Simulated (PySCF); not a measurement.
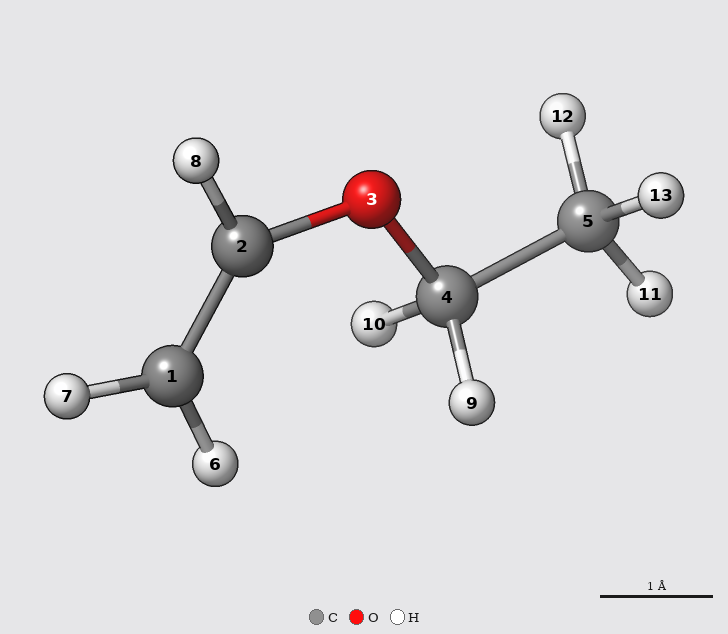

Orthographic view with a scale bar. Computed geometry: PBE0-D3(BJ)/def2-SVP optimisation. No frequency run is at hand to confirm it as a minimum.

Give an XYZ file in the frame of the picture: x to the right, y up, z towards the viewer, origin at the mean of the atomic positions.

```xyz
13
C4H8O
C   -1.92  -0.83   0.80
C   -1.29   0.34   1.00
O   -0.13   0.76   0.47
C    0.55  -0.11  -0.41
C    1.81   0.56  -0.87
H   -1.53  -1.61   0.15
H   -2.86  -1.01   1.31
H   -1.70   1.11   1.66
H    0.77  -1.06   0.11
H   -0.11  -0.36  -1.26
H    2.37  -0.09  -1.56
H    1.58   1.51  -1.39
H    2.46   0.79  -0.01
```

The PBE0-D3(BJ)/def2-SVP geometry optimisation behind this (13 atoms in its input) took 24 s of wall time on one thread (processor not recorded).
